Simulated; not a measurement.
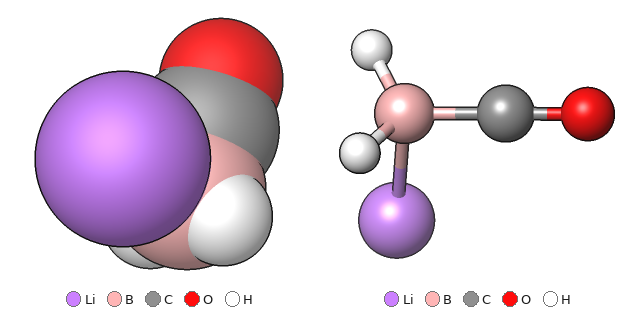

(Drawn from a calculation with the program.)

Both panels show the same species.

Which formula does it have?

Answer. CH₂BLiO, 6 atoms: 1 carbon, 2 hydrogen, 1 boron, 1 lithium and 1 oxygen.

How many atoms are distinct by symmetry?

Answer. 5: 1 Li, 1 B, 1 C, 1 O, 2 H.

What is the point group of this geometry?

Answer. Cs.

Run time: the run behind this (6 atoms in its input) took 45 s (wall time) on 2 threads of Arm Neoverse N1. The host was shared with other jobs. The program was a development build.
